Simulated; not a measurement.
RbGdS2: single-point calculation

RbGdS2 (R-3m, 4 atoms in the cell), computed with DFT LDA+U, scalar-relativistic, plane waves, PAW, Ueff = 6 eV on Gd f.

The run did not end well. It belongs to a series of runs on one base structure; here: flat spin spiral, q = 0.25 T.

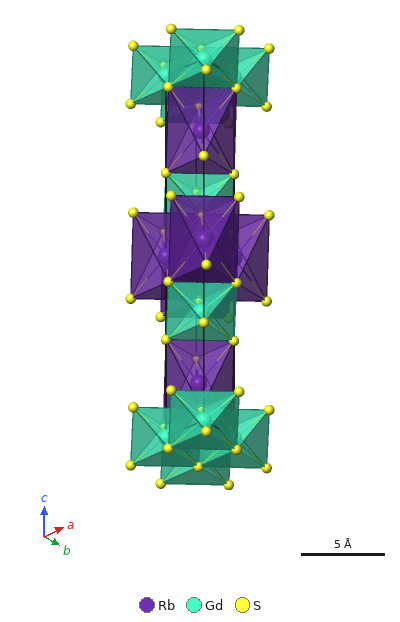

Fig. 1: The structure as given in the input (polyhedral view of the cell 3 times as large as that of the calculation, set on its symmetry axes, seen at an oblique angle; polyhedra are completed across the faces of the cell). An atom can appear more than once, as a periodic image.

Input
```yaml
crystal:
  lattice:
    - [2.055743137, 1.1868838535, 7.627792337]
    - [-2.055743137, 1.1868838535, 7.627792337]
    - [0.0, -2.373767707, 7.627792337]
  atoms:
    - { symbol: Rb, position: [0.5, 0.5, 0.5] }
    - { symbol: Gd, position: [0.0, 0.0, 0.0], spin: 7.68, spin_axis: [1.0, 0.0, 0.0] }
    - { symbol: S, position: [0.2694319895, 0.2694319895, 0.2694319895] }
    - { symbol: S, position: [0.7305680105, 0.7305680105, 0.7305680105] }
basis:
  ecutwfc: 420
  ecutrho_ratio: 4
kpoints:
  mp_grid: { grid: [6, 6, 6] }
hamiltonian:
  xc: lda
  hubbard: { sites: [{ species: Gd, l: f, u_eff: 6.0 }] }
scf:
  occupations: { method: gaussian, width: 0.05 }
  lower_state_search: "off"
output:
  forces: true
  stress: false
  eigenvalues: true
  populations: true
  hubbard: { sites: [{ species: Gd, l: f }] }
magnetization:
  noncollinear: true
  spin_orbit: false
  spin_spiral: { q: [0.125, 0.125, 0.125] }
```

Command:
```bash
dft run input.yaml --threads 4 --pin off --max-ram 9216MiB --backend cpu --events-out ev --progress --plain --runs-dir out
```

What the program printed
```
Warning: magnetization.spin_spiral: disabling space-group detection — beside a Hubbard shell, its report or a lock it is not worked out which of the operations that keep the spiral keep those too, and one that does not would average them into another order's, and files of the run's orbitals state none, so no spatial operation reduces the k-mesh or symmetrises the density; of a planar spiral with no Hubbard correction or report and no files of its own orbitals, on a mesh that holds points beside their negatives, k and −k, whose spinors are each other's conjugates with the components exchanged, are solved as one point, and the moment along z is held at nought; crystal.symmetry.detect: false solves the whole mesh
basis.fft_grid_basis auto: the FFT boxes are laid along the combinations [[1, 0, -1], [0, 1, -1], [0, 0, 1]] of the cell's own vectors, 4.111, 4.111 and 7.989 Å long. The dense box has 32×32×60 points. Along the cell's own vectors, as sized, it would have 60×60×60, 3.52 times as many. basis.fft_grid_basis: typed keeps the cell's own vectors: state it where this run's energies or levels are differenced outside the engine with another run's, or held beside a run that keeps those vectors.
Rb: projections on atomic orbitals take those of the free atom [Ar 3d10] 4s2 4p6 5s1, of charge +0.00 (hamiltonian.pseudopotentials.projection_atoms); the dataset's partial waves leave at most 2.5e-6 of an orbital's norm unspanned inside its sphere
Gd: projections on atomic orbitals take those of the free atom [Kr 4d10] 4f7 5s2 5p6 5d1 6s2, of charge +0.00 (hamiltonian.pseudopotentials.projection_atoms); the dataset's partial waves leave at most 2.5e-4 of an orbital's norm unspanned inside its sphere
S: projections on atomic orbitals take those of the free atom [Ne] 3s2 3p4, of charge +0.00 (hamiltonian.pseudopotentials.projection_atoms); the dataset's partial waves leave at most 1.6e-7 of an orbital's norm unspanned inside its sphere
band count auto-derived: 52, from the close of a first SCF at 48 (N_el = 39.0; filled up to band 39; 48 by the electrons, moments and atoms)
Engine: dft, x86_64-unknown-linux-gnu
Pseudopotentials: kind: paw
Pseudopotential: Rb, paw, valence charge 9, recommended cutoff 420 eV (normal), Rb.paw
Pseudopotential: Gd, paw, valence charge 18, recommended cutoff 420 eV (normal), Gd.paw
Pseudopotential: S, paw, valence charge 6, recommended cutoff 420 eV (normal), S.paw
Functional definition: SPW92
  exchange = slater_x
  correlation = pw_c
Crystal: 4 atoms, lattice volume = 111.668 Å³
Basis set: ecut = 420 eV, 2197 PW (Γ), FFT grids on a1−a3, a2−a3, a3
Bands: 48, of which v1, the nominal top of the filled ones, is band 39 counted from 1 (38 counted from 0)
Symmetry: 1 space group operations
k-points: 216
Spin spiral: q = (0.125, 0.125, 0.125) of the reciprocal vectors; moments are told in the frame that turns with it, a site's in that at the site
Non-local potential: Rb, projectors of the file, l = 0: 3, l = 1: 2, l = 2: 2
Non-local potential: Gd, projectors of the file, l = 0: 3, l = 1: 2, l = 2: 2, l = 3: 3
Non-local potential: S, projectors of the file, l = 0: 2, l = 1: 2, l = 2: 2
PAW form: soft (Blöchl's): semilocal exchange-correlation on the pseudo side does not see the compensation charge
PAW frozen core: Rb, regenerated for the run's functional, and the local potential with it (the file was generated under x = pbe(κ = 0.804, μ = 0.2195149727645171), c = pbe(β = 0.06672455060314922))
PAW frozen core: Gd, regenerated for the run's functional, and the local potential with it (the file was generated under x = pbe(κ = 0.804, μ = 0.2195149727645171), c = pbe(β = 0.06672455060314922))
PAW frozen core: S, regenerated for the run's functional, and the local potential with it (the file was generated under x = pbe(κ = 0.804, μ = 0.2195149727645171), c = pbe(β = 0.06672455060314922))
PAW one-centre angular grid: Rb, 110 points (default); XC on 64 Gauss nodes
PAW one-centre angular grid: Gd, 590 points (default); XC on 64 Gauss nodes
PAW one-centre angular grid: S, 110 points (default); XC on 64 Gauss nodes
Initial density: superposition of atomic densities (chi_scale 0.1, normalization cell, long waves kept (reshape's long-wave potential 0.09 eV rms))
Starting moments: Σ|m| = 7.68 μB on 1 of 4 sites
Initial wavefunctions: pseudopotential atomic-orbital guess
Functional: x = slater, c = lda
iter 1 solved again at ethr=1.62e-3 eV; its pass at ethr=3.10e-3 eV (dr2=6.34e-1 eV) is discarded
SCF iter   1: F=—  HF=-14041.255424 eV  |F-HF|=—  |Δ(HF+E_count)|=         —  Δρ=2.71e-1  dr2=6.39e-1  dr2_m=1.88e1  ethr=1.62e-3  |M|=7.00e0 ∫|m|=7.46e0 μB  |m|>n=0.0e0 m-floor=0.0e0 τ_xc=2.2e-17  β_m=1.00  ⟨swp⟩=1.0  Hψ=56564  notcnv=0
preconditioner: auto → Resta (q_TF=auto, 2.290 Å⁻¹)  ε∞=4.8  [insulator: Δε(μ)=1.640 eV  Ē_g=10.182 eV  σ=0.050 eV  W_gap=1.00  n_scr=28 (ndim 8)  ℏωp=19.9 eV  f_vac=0.000  D(μ)=0.00/eV (n_scr^D=0)  ε∞_Penn≈4.8]
spin=Noncollinear: Resta preconditioning applied to the charge; magnetization (m_x, m_y, m_z) channels mix plain (no charge-response kernel on spin).
SCF iter   2: F=—  HF=-14038.683538 eV  |F-HF|=—  |Δ(HF+E_count)|=    2.57e0  Δρ=1.93e-2  dr2=3.36e-1  dr2_m=7.84e-2  ethr=1.62e-3  |M|=7.00e0 ∫|m|=7.27e0 μB  |m|>n=1.6e-5 m-floor=0.0e0 τ_xc=1.0e-17  β_m=1.00  ⟨swp⟩=4.1  Hψ=29900  notcnv=0  defer=103
SCF iter   3: F=—  HF=-14041.296388 eV  |F-HF|=—  |Δ(HF+E_count)|=    2.61e0  Δρ=4.30e-3  dr2=2.22e-2  dr2_m=2.56e-3  ethr=8.61e-4  |M|=7.00e0 ∫|m|=7.21e0 μB  |m|>n=0.0e0 m-floor=0.0e0 τ_xc=5.6e-18  β_m=0.30  ⟨swp⟩=4.4  Hψ=23527  notcnv=0  defer=273
SCF iter   4: F=—  HF=-14042.717774 eV  |F-HF|=—  |Δ(HF+E_count)|=    1.42e0  Δρ=2.79e-3  dr2=8.48e-3  dr2_m=2.35e-3  ethr=5.70e-5  |M|=7.00e0 ∫|m|=7.20e0 μB  |m|>n=0.0e0 m-floor=0.0e0 τ_xc=3.6e-18  β_m=0.30  ⟨swp⟩=5.9  Hψ=25495  notcnv=0  defer=368
SCF iter   5: F=—  HF=-14043.394173 eV  |F-HF|=—  |Δ(HF+E_count)|=   6.76e-1  Δρ=3.04e-3  dr2=9.58e-4  dr2_m=2.93e-3  ethr=2.17e-5  |M|=7.00e0 ∫|m|=7.19e0 μB  |m|>n=0.0e0 m-floor=0.0e0 τ_xc=2.3e-18  β_m=0.30  ⟨swp⟩=6.5  Hψ=26556  notcnv=0  defer=766
SCF iter   6: F=—  HF=-14043.724302 eV  |F-HF|=—  |Δ(HF+E_count)|=   3.30e-1  Δρ=2.43e-3  dr2=8.40e-4  dr2_m=1.80e-3  ethr=2.46e-6  |M|=7.00e0 ∫|m|=7.18e0 μB  |m|>n=0.0e0 m-floor=0.0e0 τ_xc=1.7e-18  β_m=0.30  ⟨swp⟩=4.4  Hψ=26946  notcnv=0  defer=749
SCF iter   7: F=—  HF=-14043.887612 eV  |F-HF|=—  |Δ(HF+E_count)|=   1.63e-1  Δρ=2.41e-3  dr2=1.19e-4  dr2_m=1.63e-3  ethr=2.15e-6  |M|=7.00e0 ∫|m|=7.18e0 μB  |m|>n=0.0e0 m-floor=0.0e0 τ_xc=1.3e-18  β_m=0.30  ⟨swp⟩=7.4  Hψ=30692  notcnv=0  defer=724
SCF iter   8: F=—  HF=-14043.968553 eV  |F-HF|=—  |Δ(HF+E_count)|=   8.09e-2  Δρ=2.08e-3  dr2=6.79e-5  dr2_m=1.18e-3  ethr=3.05e-7  |M|=7.00e0 ∫|m|=7.18e0 μB  |m|>n=0.0e0 m-floor=0.0e0 τ_xc=1.1e-18  β_m=0.30  ⟨swp⟩=4.1  Hψ=22182  notcnv=0  defer=660
SCF iter   9: F=—  HF=-14044.009383 eV  |F-HF|=—  |Δ(HF+E_count)|=   4.08e-2  Δρ=1.53e-3  dr2=1.19e-4  dr2_m=6.40e-4  ethr=1.74e-7  |M|=7.00e0 ∫|m|=7.18e0 μB  |m|>n=0.0e0 m-floor=0.0e0 τ_xc=9.3e-19  β_m=0.30  ⟨swp⟩=3.1  Hψ=26103  notcnv=0  defer=639
SCF iter  10: F=—  HF=-14044.029360 eV  |F-HF|=—  |Δ(HF+E_count)|=   2.00e-2  Δρ=1.35e-3  dr2=8.84e-7  dr2_m=4.84e-4  ethr=1.74e-7  |M|=7.00e0 ∫|m|=7.18e0 μB  |m|>n=0.0e0 m-floor=0.0e0 τ_xc=8.1e-19  β_m=0.30  ⟨swp⟩=3.3  Hψ=20849  notcnv=0  defer=641
Mixer restart at iter 10: flushing history
spin-set hold released at iteration 10 (site moments contracting): the magnetisation degrees of freedom join the quasi-Newton model from the next iteration; the mixer history was flushed
SCF iter  11: F=—  HF=-14044.039388 eV  |F-HF|=—  |Δ(HF+E_count)|=   1.00e-2  Δρ=1.08e-3  dr2=6.55e-7  dr2_m=3.11e-4  ethr=2.27e-9  |M|=7.00e0 ∫|m|=7.17e0 μB  |m|>n=0.0e0 m-floor=0.0e0 τ_xc=7.4e-19  β_m=0.65  ⟨swp⟩=3.5  Hψ=29920  notcnv=0  defer=665
```

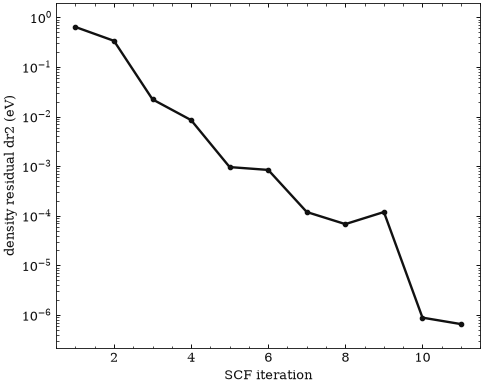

Fig. 2: Convergence of the self-consistent field: density residual dr2 against the SCF iteration. The run ended after 11 iterations.

```
Error: SIGTERM received: cancelled by the caller after 11 completed SCF iterations
```

What the run reported

| quantity | value |
| --- | --- |
| outcome | stopped at the time limit |
| space group (tolerance 0.01 Å) | R-3m (166) |
| hardware | 4 threads of Intel Xeon @ 3.00GHz (Skylake/Cascade Lake), 16 GiB of memory available, shared host |
| wall time | 90 s (CPU time 5.9 min) |
| peak memory | 2.9 GiB |

The run was cut off by its time limit, so the output is incomplete.
